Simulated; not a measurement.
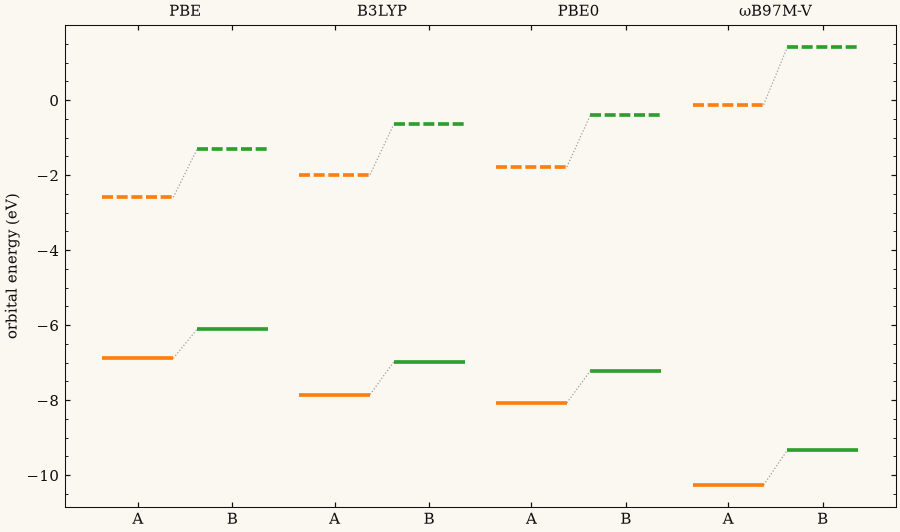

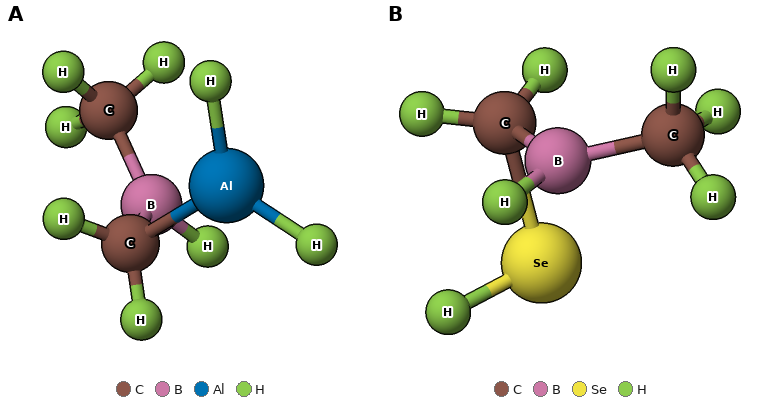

One change: A, C₂H₈AlB (SMILES CB[CH2][AlH2]), becomes B, C₂H₇BSe (SMILES CBC[SeH]). AlH₂ on C is replaced by SeH. HOMO (solid) and LUMO (dashed) computed in def2-TZVPP at PBE0-D4/def2-TZVP geometries, both minima by their frequencies, gas phase. Empty levels above zero depend strongly on the basis.

### What does the change do to HOMO and LUMO?

PBE: the HOMO rises by 0.77 eV, the LUMO rises by 1.28 eV, and the separation goes from 4.30 to 4.80 eV. B3LYP: the HOMO rises by 0.87 eV, the LUMO rises by 1.34 eV, and the separation goes from 5.87 to 6.34 eV. PBE0: the HOMO rises by 0.86 eV, the LUMO rises by 1.39 eV, and the separation goes from 6.29 to 6.82 eV. ωB97M-V: the HOMO rises by 0.92 eV, the LUMO rises by 1.53 eV, and the separation goes from 10.14 to 10.75 eV.

### Do the functionals agree on the effect?

They agree on the direction for both levels; the HOMO shift lies between 0.77 and 0.92 eV and the LUMO shift between 1.28 and 1.53 eV, while the separations themselves differ by up to 5.9 eV between functionals.

Note: one conformer of each flexible molecule.
